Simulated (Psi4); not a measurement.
Interaction calculation of SiAsH$_{6}$ (charge +1) (part 1 of 2)

- system: SiAsH$_{6}$, charge +1
- method: SAPT0/heavy-aug-cc-pVDZ, RHF (Psi4 1.11)

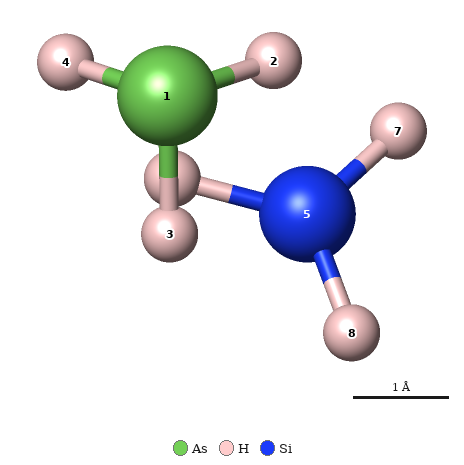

The input geometry (ball-and-stick view, seen at a tilt; atoms are numbered from 1 in the order of the input). Bond lengths as drawn: As–H 1.52 Å and H–Si 1.47 Å.

## The input (ash6si.py)
```python
import psi4

psi4.set_memory('1600 MB')
psi4.set_num_threads(1)
psi4.core.set_output_file('ash6si.out', False)

mol = psi4.geometry("""
0 1
As    -0.215800     0.487620    -0.346000
H      0.349900     0.630320     1.059400
H     -1.068000    -0.705480     0.061100
H      0.933900    -0.412470    -0.774500
--
1 1
Si    -0.036530    -1.232120     2.357130
H      0.574390    -1.597650     1.068750
H      0.797020    -0.675990     3.435420
H     -1.480940    -1.422690     2.567300
symmetry c1
no_reorient
no_com
""")

options = {'basis': 'heavy-aug-cc-pVDZ', 'reference': 'rhf', 'scf_type': 'df', 'freeze_core': 'true', 'df_basis_scf': 'def2-universal-jkfit'}
psi4.set_options(options)

e_tot = psi4.energy("sapt0", molecule=mol)
print(f'sapt0 energy: {e_tot:.10f} Eh')
```

Run on 1 thread of Intel Xeon (Granite Rapids), 32 GiB of memory available, shared host.

Run as:
```bash
python ash6si.py
```

## Log
```
=> Loading Basis Set <=

    Name: HEAVY-AUG-CC-PVDZ
    Role: ORBITAL
    Keyword: BASIS

   => Loading Basis Set <=

    Name: HEAVY-AUG-CC-PVDZ
    Role: ORBITAL
    Keyword: BASIS

  //>>>>>>>>>>>>>>>>>>>>>>>>>>>>>>>>>>>//
  //              Dimer HF             //
  //<<<<<<<<<<<<<<<<<<<<<<<<<<<<<<<<<<<//

   => Loading Basis Set <=

    Name: HEAVY-AUG-CC-PVDZ
    Role: ORBITAL
    Keyword: BASIS

         ---------------------------------------------------------
                                   SCF
                              RHF Reference
                        1 Threads,   1525 MiB Core
         ---------------------------------------------------------

  ==> Geometry <==

    Molecular point group: c1
    Full point group: C1

    Geometry (in Angstrom), charge = 1, multiplicity = 1:

       Center              X                  Y                   Z               Mass
    ------------   -----------------  -----------------  -----------------  -----------------
         AS          -0.215800000000     0.487620000000    -0.346000000000    74.921594570000
         H            0.349900000000     0.630320000000     1.059400000000     1.007825032230
         H           -1.068000000000    -0.705480000000     0.061100000000     1.007825032230
         H            0.933900000000    -0.412470000000    -0.774500000000     1.007825032230
         SI          -0.036530000000    -1.232120000000     2.357130000000    27.976926534650
         H            0.574390000000    -1.597650000000     1.068750000000     1.007825032230
         H            0.797020000000    -0.675990000000     3.435420000000     1.007825032230
         H           -1.480940000000    -1.422690000000     2.567300000000     1.007825032230

  Running in c1 symmetry.

  Rotational constants: A =      0.94440  B =      0.06779  C =      0.06592 [cm^-1]
  Rotational constants: A =  28312.38659  B =   2032.26576  C =   1976.15825 [MHz]
  Nuclear repulsion =  152.627936801367383

  Charge       = 1
  Multiplicity = 1
  Electrons    = 52
  Nalpha       = 26
  Nbeta        = 26

  ==> Algorithm <==

  SCF Algorithm Type is DF.
  DIIS enabled.
  MOM disabled.
  Fractional occupation disabled.
  Guess Type is SAD.
  Energy threshold   = 1.00e-08
  Density threshold  = 1.00e-08
  Integral threshold = 1.00e-12

  ==> Primary Basis <==

  Basis Set: HEAVY-AUG-CC-PVDZ
    Blend: HEAVY-AUG-CC-PVDZ
    Number of shells: 43
    Number of basis functions: 93
    Number of Cartesian functions: 98
    Spherical Harmonics?: true
    Max angular momentum: 2

   => Loading Basis Set <=

    Name: DEF2-UNIVERSAL-JKFIT
    Role: JKFIT
    Keyword: DF_BASIS_SCF

  ==> Integral Setup <==

  DFHelper Memory: AOs need 0.036 GiB; user supplied 1.118 GiB.
  SCF_SUBTYPE=INCORE selected. In-core MEM_DF algorithm will be used.
  Using in-core AOs.

  ==> MemDFJK: Density-Fitted J/K Matrices <==

    J tasked:                   Yes
    K tasked:                   Yes
    wK tasked:                   No
    Memory [MiB]:              1144
    Algorithm:                 Core
    Schwarz Cutoff:           1E-12
    Mask sparsity (%):       0.0000
    Fitting Condition:        1E-10

   => Auxiliary Basis Set <=

  Basis Set: DEF2-UNIVERSAL-JKFIT
    Blend: DEF2-UNIVERSAL-JKFIT
    Number of shells: 134
    Number of basis functions: 502
    Number of Cartesian functions: 646
    Spherical Harmonics?: true
    Max angular momentum: 5

  Minimum eigenvalue in the overlap matrix is 4.0829208505E-03.
  Reciprocal condition number of the overlap matrix is 6.3080744829E-04.
    Using symmetric orthogonalization.

  ==> Pre-Iterations <==

  SCF Guess: Superposition of Atomic Densities via on-the-fly atomic UHF (no occupation information).

   -------------------------
    Irrep   Nso     Nmo
   -------------------------
     A         93      93
   -------------------------
    Total      93      93
   -------------------------

  ==> Iterations <==

                           Total Energy        Delta E     RMS |[F,P]|

   @DF-RHF iter SAD: -2522.44924132743972   -2.52245e+03   0.00000e+00
   @DF-RHF iter   1: -2525.69512462044077   -3.24588e+00   1.16132e-02 DIIS/ADIIS
   @DF-RHF iter   2: -2526.12807559488101   -4.32951e-01   4.97676e-03 DIIS/ADIIS
   @DF-RHF iter   3: -2526.24426072759252   -1.16185e-01   6.29403e-04 DIIS/ADIIS
   @DF-RHF iter   4: -2526.24895024649322   -4.68952e-03   1.59325e-04 DIIS/ADIIS
   @DF-RHF iter   5: -2526.24954448385461   -5.94237e-04   4.94541e-05 DIIS
   @DF-RHF iter   6: -2526.24961260836972   -6.81245e-05   1.40325e-05 DIIS
   @DF-RHF iter   7: -2526.24961811311960   -5.50475e-06   4.03767e-06 DIIS
   @DF-RHF iter   8: -2526.24961854495905   -4.31839e-07   9.83656e-07 DIIS
   @DF-RHF iter   9: -2526.24961857114158   -2.61825e-08   2.12355e-07 DIIS
   @DF-RHF iter  10: -2526.24961857216931   -1.02773e-09   3.96687e-08 DIIS
   @DF-RHF iter  11: -2526.24961857220569   -3.63798e-11   1.19116e-08 DIIS
   @DF-RHF iter  12: -2526.24961857220524    4.54747e-13   2.95347e-09 DIIS
  Energy and wave function converged.

  ==> Post-Iterations <==

    Orbital Energies [Eh]
    ---------------------

    Doubly Occupied:

       1A   -432.822348     2A    -69.084062     3A    -56.541024
       4A    -50.387399     5A    -50.387094     6A    -50.386582
       7A     -8.238739     8A     -6.427831     9A     -6.093261
      10A     -6.091838    11A     -6.088463    12A     -4.534518
      13A     -4.531379    14A     -4.531126    15A     -2.321279
      16A     -2.318971    17A     -2.315642    18A     -2.314661
      19A     -2.311902    20A     -1.046321    21A     -0.946016
      22A     -0.748359    23A     -0.743835    24A     -0.696242
      25A     -0.680295    26A     -0.555603

    Virtual:

      27A     -0.196447    28A     -0.090506    29A     -0.073412
      30A     -0.071273    31A     -0.063173    32A     -0.054778
      33A     -0.048519    34A     -0.042559    35A     -0.034147
      36A     -0.024461    37A     -0.015149    38A     -0.001125
      39A      0.015692    40A      0.023062    41A      0.068097
      42A      0.089252    43A      0.118725    44A      0.138606
      45A      0.154501    46A      0.168966    47A      0.190443
      48A      0.210201    49A      0.220558    50A      0.255010
      51A      0.267675    52A      0.307210    53A      0.326103
      54A      0.379368    55A      0.414602    56A      0.420729
      57A      0.439583    58A      0.457324    59A      0.463778
      60A      0.484997    61A      0.501404    62A      0.554908
      63A      0.579533    64A      0.593835    65A      0.620243
      66A      0.704129    67A      0.716163    68A      0.741617
      69A      0.783668    70A      0.822057    71A      0.843210
      72A      0.983022    73A      1.001462    74A      1.072179
      75A      1.077235    76A      1.232758    77A      1.319726
      78A      1.396027    79A      1.434452    80A      1.485862
      81A      1.534486    82A      1.588491    83A      1.613475
      84A      1.624751    85A      1.679292    86A      1.718222
      87A      1.821236    88A      1.878249    89A      2.055887
      90A      2.068312    91A      2.094238    92A      2.141561
      93A      2.178638

    Final Occupation by Irrep:
              A
    DOCC [    26 ]
    NA   [    26 ]
    NB   [    26 ]

  @DF-RHF Final Energy: -2526.24961857220524

   => Energetics <=

    Nuclear Repulsion Energy =            152.6279368013673832
    One-Electron Energy =               -3811.4655331034950905
    Two-Electron Energy =                1132.5879777299226134
    Total Energy =                      -2526.2496185722047812

Computation Completed

Properties will be evaluated at   0.000000,   0.000000,   0.000000 [a0]

Properties computed using the SCF density matrix

 Multipole Moments:

 ------------------------------------------------------------------------------------
     Multipole            Electronic (a.u.)      Nuclear  (a.u.)        Total (a.u.)
 ------------------------------------------------------------------------------------

 L = 1.  Multiply by 2.5417464519 to convert [e a0] to [Debye]
 Dipole X            :         14.1458883          -14.2231182           -0.0772299
 Dipole Y            :          8.3215924          -10.0952571           -1.7736648
 Dipole Z            :        -51.5498469           54.8007159            3.2508691
 Magnitude           :                                                    3.7040519

 ------------------------------------------------------------------------------------

	total time  =          2 seconds =       0.03 minutes

  //>>>>>>>>>>>>>>>>>>>>>>>>>>>>>>>>>>>//
  //            Monomer A HF           //
  //<<<<<<<<<<<<<<<<<<<<<<<<<<<<<<<<<<<//

  ==> Geometry <==

    Molecular point group: c1
    Full point group: C1

    Geometry (in Angstrom), charge = 0, multiplicity = 1:

       Center              X                  Y                   Z               Mass
    ------------   -----------------  -----------------  -----------------  -----------------
         AS          -0.215800000000     0.487620000000    -0.346000000000    74.921594570000
         H            0.349900000000     0.630320000000     1.059400000000     1.007825032230
         H           -1.068000000000    -0.705480000000     0.061100000000     1.007825032230
         H            0.933900000000    -0.412470000000    -0.774500000000     1.007825032230
      Gh(SI)         -0.036530000000    -1.232120000000     2.357130000000    27.976926534650
      Gh(H)           0.574390000000    -1.597650000000     1.068750000000     1.007825032230
      Gh(H)           0.797020000000    -0.675990000000     3.435420000000     1.007825032230
      Gh(H)          -1.480940000000    -1.422690000000     2.567300000000     1.007825032230

  Running in c1 symmetry.

  Rotational constants: A =      0.94440  B =      0.06779  C =      0.06592 [cm^-1]
  Rotational constants: A =  28312.38659  B =   2032.26576  C =   1976.15825 [MHz]
  Nuclear repulsion =   35.153222922612201

  Charge       = 0
  Multiplicity = 1
  Electrons    = 36
  Nalpha       = 18
  Nbeta        = 18

  ==> Iterations <==

                           Total Energy        Delta E     RMS |[F,P]|

   @DF-RHF iter SAD: -2232.05301014978068   -2.23205e+03   0.00000e+00
   @DF-RHF iter   1: -2235.36591684495897   -3.31291e+00   1.15682e-02 DIIS/ADIIS
   @DF-RHF iter   2: -2235.83606207125467   -4.70145e-01   4.37729e-03 DIIS/ADIIS
   @DF-RHF iter   3: -2235.89833192261449   -6.22699e-02   3.25479e-04 DIIS/ADIIS
   @DF-RHF iter   4: -2235.89986049442632   -1.52857e-03   7.94546e-05 DIIS
   @DF-RHF iter   5: -2235.89998328956335   -1.22795e-04   1.33225e-05 DIIS
   @DF-RHF iter   6: -2235.89998600942181   -2.71986e-06   1.64498e-06 DIIS
   @DF-RHF iter   7: -2235.89998604726316   -3.78413e-08   2.24606e-07 DIIS
   @DF-RHF iter   8: -2235.89998604791708   -6.53927e-10   3.81628e-08 DIIS
   @DF-RHF iter   9: -2235.89998604794164   -2.45564e-11   6.95451e-09 DIIS
  Energy and wave function converged.

  ==> Post-Iterations <==

    Final Occupation by Irrep:
              A
    DOCC [    18 ]
    NA   [    18 ]
    NB   [    18 ]

  @DF-RHF Final Energy: -2235.89998604794164

   => Energetics <=

    Nuclear Repulsion Energy =             35.1532229226122013
    One-Electron Energy =               -3185.8808584902944858
    Two-Electron Energy =                 914.8276495197409304
    Total Energy =                      -2235.8999860479411836

Computation Completed

Properties will be evaluated at   0.000000,   0.000000,   0.000000 [a0]

Properties computed using the SCF density matrix

 Multipole Moments:
```

The Psi4 run behind this (8 atoms in its input) took 6.9 s on one thread of Intel Xeon 6975P-C (Granite Rapids). The machine was shared with other jobs.
